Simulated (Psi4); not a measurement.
## Property calculation, with input and output: AlO

AlO (oxoaluminum), multiplicity 2, computed with M06-L/cc-pVTZ, UKS (Psi4 1.11).

The geometry comes from this level: GFN2-xTB.

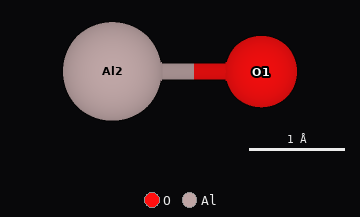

The structure (ball-and-stick view, seen on its broad side; atoms are numbered from 1 in the order of the input). Sticks mark near contacts.

### Input file (job.inp)
```
memory 1600 MB

molecule molecule1 {
  0 2
  O      0.000000     0.000000     0.000000
  Al     0.000000     0.000000     1.570050
  symmetry c1
}

set basis cc-pVTZ
set reference uks
set puream true
set scf_type direct
set dft_radial_points 99
set dft_spherical_points 590
set ints_tolerance 1e-12
set maxiter 150

E, wfn = energy("m06-l", return_wfn=True)
oeprop(wfn, "DIPOLE", "QUADRUPOLE", "MULLIKEN_CHARGES", "LOWDIN_CHARGES")
```

Hardware: 1 thread of Intel Xeon (Sapphire Rapids), 64 GiB of memory available, shared host.

Launch command:
```bash
psi4 -i job.inp -o job.out -n 1
```

### What the program printed
```
Psi4 1.11 release

   => Loading Basis Set <=

    Name: CC-PVTZ
    Role: ORBITAL
    Keyword: BASIS

         ---------------------------------------------------------
                                   SCF
                              UKS Reference
                        1 Threads,   1525 MiB Core
         ---------------------------------------------------------

  ==> Geometry <==

    Molecular point group: c1
    Full point group: C_inf_v

    Geometry (in Angstrom), charge = 0, multiplicity = 2:

       Center              X                  Y                   Z               Mass
    ------------   -----------------  -----------------  -----------------  -----------------
         O            0.000000000000     0.000000000000    -0.985711045572    15.994914619570
         AL           0.000000000000     0.000000000000     0.584338954428    26.981538530000

  Running in c1 symmetry.

  Rotational constants: A = ************  B =      0.68101  C =      0.68101 [cm^-1]
  Rotational constants: A = ************  B =  20416.07097  C =  20416.07097 [MHz]
  Nuclear repulsion =   35.052660685761602

  Charge       = 0
  Multiplicity = 2
  Electrons    = 21
  Nalpha       = 11
  Nbeta        = 10

  ==> Algorithm <==

  SCF Algorithm Type is DIRECT.
  DIIS enabled.
  MOM disabled.
  Fractional occupation disabled.
  Guess Type is SAD.
  Energy threshold   = 1.00e-06
  Density threshold  = 1.00e-06
  Integral threshold = 1.00e-12

  ==> Primary Basis <==

  Basis Set: CC-PVTZ
    Blend: CC-PVTZ
    Number of shells: 22
    Number of basis functions: 64
    Number of Cartesian functions: 74
    Spherical Harmonics?: true
    Max angular momentum: 3

  ==> DFT Potential <==

   => LibXC <=

    Version 7.1.2

   => Composite Functional: M06-L <=

    M06-L Meta-GGA XC Functional

    Deriv               =              1
    GGA                 =           TRUE
    Meta                =           TRUE

    Exchange Hybrid     =          FALSE
    MP2 Hybrid          =          FALSE

   => Exchange Functionals <=

    1.0000   XC_MGGA_X_M06_L

   => Correlation Functionals <=

    1.0000   XC_MGGA_C_M06_L

   => LibXC Density Thresholds  <==

    XC_MGGA_C_M06_L:  1.00E-12
    XC_MGGA_X_M06_L:  1.00E-15

   => Molecular Quadrature <=

    Radial Scheme          =       TREUTLER
    Pruning Scheme         =           NONE
    Nuclear Scheme         =       TREUTLER

    Blocking Scheme        =         OCTREE
    BS radius alpha        =              1
    Pruning alpha          =              1
    Radial Points          =             99
    Spherical Points       =            590
    Total Points           =         111492
    Total Blocks           =            930
    Max Points             =            255
    Max Functions          =             64
    Weights Tolerance      =       1.00E-15

   => Loading Basis Set <=

    Name: (CC-PVTZ AUX)
    Role: JKFIT
    Keyword: DF_BASIS_SCF

  Starting with a DF guess...

  ==> Integral Setup <==

  DFHelper Memory: AOs need 0.007 GiB; user supplied 0.644 GiB.
  SCF_SUBTYPE=INCORE selected. In-core MEM_DF algorithm will be used.
  Using in-core AOs.

  ==> MemDFJK: Density-Fitted J/K Matrices <==

    J tasked:                   Yes
    K tasked:                    No
    wK tasked:                   No
    Memory [MiB]:               658
    Algorithm:                 Core
    Schwarz Cutoff:           1E-12
    Mask sparsity (%):       0.0000
    Fitting Condition:        1E-10

   => Auxiliary Basis Set <=

  Basis Set: (CC-PVTZ AUX)
    Blend: CC-PVTZ-JKFIT
    Number of shells: 62
    Number of basis functions: 200
    Number of Cartesian functions: 241
    Spherical Harmonics?: true
    Max angular momentum: 4

  Cached 100.0% of DFT collocation blocks in 0.474 [GiB].

  Minimum eigenvalue in the overlap matrix is 3.5513142134E-03.
  Reciprocal condition number of the overlap matrix is 9.5111130969E-04.
    Using symmetric orthogonalization.

  ==> Pre-Iterations <==

  SCF Guess: Superposition of Atomic Densities via on-the-fly atomic UHF (no occupation information).

   -------------------------
    Irrep   Nso     Nmo
   -------------------------
     A         64      64
   -------------------------
    Total      64      64
   -------------------------

  ==> Iterations <==

                           Total Energy        Delta E     RMS |[F,P]|

   @DF-UKS iter SAD:  -317.08177778544734   -3.17082e+02   0.00000e+00
   @DF-UKS iter   1:  -317.12745338850505   -4.56756e-02   1.64772e-02 ADIIS/DIIS
   @DF-UKS iter   2:  -309.70262342759997    7.42483e+00   3.56702e-02 ADIIS/DIIS
   @DF-UKS iter   3:  -317.55247616140963   -7.84985e+00   3.85827e-03 ADIIS/DIIS
   @DF-UKS iter   4:  -317.49295770096842    5.95185e-02   7.65260e-03 ADIIS/DIIS
   @DF-UKS iter   5:  -317.56871836798769   -7.57607e-02   4.90107e-03 ADIIS/DIIS
   @DF-UKS iter   6:  -317.61482047636071   -4.61021e-02   1.54952e-03 ADIIS/DIIS
   @DF-UKS iter   7:  -317.61987843629799   -5.05796e-03   1.96571e-04 ADIIS/DIIS
   @DF-UKS iter   8:  -317.61999840818561   -1.19972e-04   6.86311e-05 DIIS
   @DF-UKS iter   9:  -317.62000795566587   -9.54748e-06   1.87816e-05 DIIS
   @DF-UKS iter  10:  -317.62000874012750   -7.84462e-07   4.00446e-06 DIIS
   @DF-UKS iter  11:  -317.62000878144255   -4.13150e-08   5.63271e-07 DIIS

  DF guess converged.

  ==> DirectJK: Integral-Direct J/K Matrices <==

    J tasked:                  Yes
    K tasked:                   No
    wK tasked:                  No
    Integrals threads:           1
    Screening Type:           CSAM
    Screening Cutoff:        1E-12
    Incremental Fock:           No

   @UKS iter  12:  -317.61999887716058   -3.17620e+02   1.01636e-06 DIIS
   @UKS iter  13:  -317.61999887825795   -1.09736e-09   1.18288e-07 DIIS
  Energy and wave function converged.

  ==> Post-Iterations <==

   Electrons on quadrature grid:
      Nalpha   =   11.0000000953 ; deviation = 9.533e-08
      Nbeta    =   10.0000000913 ; deviation = 9.125e-08
      Ntotal   =   21.0000001866 ; deviation = 1.866e-07

   @Spin Contamination Metric:   6.068954770E-03
   @S^2 Expected:                7.500000000E-01
   @S^2 Observed:                7.560689548E-01
   @S   Expected:                5.000000000E-01
   @S   Observed:                5.000000000E-01

    Orbital Energies [Eh]
    ---------------------

    Alpha Occupied:

       1A    -55.780887     2A    -18.932280     3A     -4.113694
       4A     -2.621418     5A     -2.621418     6A     -2.618438
       7A     -0.875908     8A     -0.338844     9A     -0.257471
      10A     -0.257471    11A     -0.241725

    Alpha Virtual:

      12A     -0.061438    13A     -0.061438    14A      0.022032
      15A      0.146601    16A      0.157667    17A      0.157667
      18A      0.201619    19A      0.201619    20A      0.209606
      21A      0.228285    22A      0.228285    23A      0.399477
      24A      0.604573    25A      0.664134    26A      0.664134
      27A      0.713356    28A      0.713356    29A      0.726574
      30A      0.726576    31A      0.747984    32A      0.747984
      33A      0.785492    34A      0.785492    35A      0.812701
      36A      0.898004    37A      0.898004    38A      1.146026
      39A      1.419599    40A      1.550516    41A      1.689423
      42A      1.689430    43A      1.961478    44A      1.961478
      45A      2.081432    46A      2.081432    47A      2.206153
      48A      2.545316    49A      3.891264    50A      3.891264
      51A      4.418083    52A      5.304510    53A      5.304510
      54A      5.310138    55A      5.310176    56A      5.320471
      57A      5.320471    58A      5.390717    59A      6.443916
      60A      6.443933    61A      6.731209    62A      6.731209
      63A      6.803895    64A      8.836167

    Beta Occupied:

       1A    -55.778479     2A    -18.921945     3A     -4.111277
       4A     -2.619348     5A     -2.619348     6A     -2.612654
       7A     -0.839522     8A     -0.290107     9A     -0.245037
      10A     -0.245037

    Beta Virtual:

      11A     -0.186607    12A     -0.038094    13A     -0.038094
      14A      0.036067    15A      0.166487    16A      0.168232
      17A      0.168232    18A      0.212950    19A      0.212950
      20A      0.226798    21A      0.238199    22A      0.238199
      23A      0.416567    24A      0.641252    25A      0.695298
      26A      0.695298    27A      0.734802    28A      0.734803
      29A      0.767822    30A      0.767822    31A      0.775532
      32A      0.775532    33A      0.808860    34A      0.808860
      35A      0.885046    36A      0.957104    37A      0.957104
      38A      1.167270    39A      1.456138    40A      1.574316
      41A      1.697896    42A      1.697901    43A      1.967015
      44A      1.967015    45A      2.113587    46A      2.113587
      47A      2.227007    48A      2.573487    49A      3.897369
      50A      3.897369    51A      4.471533    52A      5.333543
      53A      5.333543    54A      5.343710    55A      5.343758
      56A      5.346856    57A      5.346856    58A      5.441093
      59A      6.473609    60A      6.473693    61A      6.774795
      62A      6.774795    63A      6.876316    64A      8.840497

    Final Occupation by Irrep:
              A
    DOCC [    10 ]
    SOCC [     1 ]
    NA   [    11 ]
    NB   [    10 ]

  @UKS Final Energy:  -317.61999887825795

   => Energetics <=

    Nuclear Repulsion Energy =             35.0526606857616017
    One-Electron Energy =                -511.0838760989935281
    Two-Electron Energy =                 185.6288488003024213
    DFT Exchange-Correlation Energy =     -27.2176322653284792
    Empirical Dispersion Energy =           0.0000000000000000
    VV10 Nonlocal Energy =                  0.0000000000000000
    Total Energy =                       -317.6199988782579453

  UHF NO Occupations:
  HONO-2 :    9  A 1.9997657
  HONO-1 :   10  A 1.9975873
  HONO-0 :   11  A 1.0000000
  LUNO+0 :   12  A 0.0024127
  LUNO+1 :   13  A 0.0002343
  LUNO+2 :   14  A 0.0002343
  LUNO+3 :   15  A 0.0001494

Computation Completed

Properties will be evaluated at   0.000000,   0.000000,   0.000000 [a0]

Properties computed using the SCF density matrix

 Multipole Moments:

 ------------------------------------------------------------------------------------
     Multipole            Electronic (a.u.)      Nuclear  (a.u.)        Total (a.u.)
 ------------------------------------------------------------------------------------

 L = 1.  Multiply by 2.5417464519 to convert [e a0] to [Debye]
 Dipole X            :         -0.0000000            0.0000000           -0.0000000
 Dipole Y            :          0.0000000            0.0000000            0.0000000
 Dipole Z            :          2.0378240           -0.5466637            1.4911604
 Magnitude           :                                                    1.4911604

 ------------------------------------------------------------------------------------

	total time  =         15 seconds =       0.25 minutes

Properties will be evaluated at   0.000000,   0.000000,   0.000000 [a0]
OEProp: No title given, name of density matrix used for the following properties is 'SCF alpha density'

 Multipole Moments:

 ------------------------------------------------------------------------------------
     Multipole            Electronic (a.u.)      Nuclear  (a.u.)        Total (a.u.)
 ------------------------------------------------------------------------------------

 L = 1.  Multiply by 2.5417464519 to convert [e a0] to [Debye]
 Dipole X            :         -0.0000000            0.0000000           -0.0000000
 Dipole Y            :          0.0000000            0.0000000            0.0000000
 Dipole Z            :          2.0378240           -0.5466637            1.4911604
 Magnitude           :                                                    1.4911604

 L = 2.  Multiply by 1.3450342976 to convert [e a0^2] to [Debye ang]
 Quadrupole XX       :        -11.5984852            0.0000000          -11.5984852
 Quadrupole XY       :         -0.0000000            0.0000000           -0.0000000
 Quadrupole XZ       :          0.0000000            0.0000000            0.0000000
 Quadrupole YY       :        -11.5984852            0.0000000          -11.5984852
 Quadrupole YZ       :          0.0000000            0.0000000            0.0000000
 Quadrupole ZZ       :        -57.4802419           43.6094377          -13.8708042
 Traceless XX        :         15.2939189          -14.5364792            0.7574397
 Traceless YY        :         15.2939189          -14.5364792            0.7574397
 Traceless ZZ        :        -30.5878378           29.0729584           -1.5148793

 ------------------------------------------------------------------------------------
  Mulliken Charges: (a.u.)
   Center  Symbol    Alpha    Beta     Spin     Total
       1     O     4.44493  4.03347  0.41146 -0.47840
       2    AL     6.55507  5.96653  0.58854  0.47840

   Total alpha = 11.00000, Total beta = 10.00000, Total charge = -0.00000

  Lowdin Charges: (a.u.)
   Center  Symbol    Alpha    Beta     Spin     Total
       1     O     4.20334  3.81032  0.39302 -0.01366
       2    AL     6.79666  6.18968  0.60698  0.01366

  Total alpha = 11.00000, Total beta = 10.00000, Total charge = -0.00000

    Psi4 run time: 0:00:15.32
```

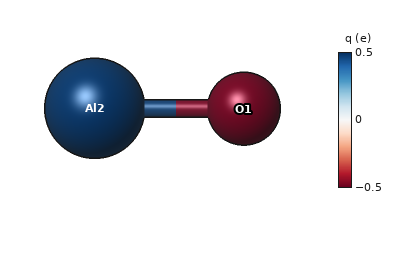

Mulliken charges, as the colour of each atom (ball-and-stick view, seen on its broad side; atoms are numbered from 1 in the order of the input). By element: O −0.48 and Al +0.48 e.

### Results in brief

| quantity | value |
| --- | --- |
| outcome | converged |
| total energy | −317.619999 hartree |
| basis functions | 64 |
| ⟨S²⟩ | 0.756 |
| dipole moment | 3.79 D |
| wall time | 17 s |
| peak memory | 0.81 GiB |
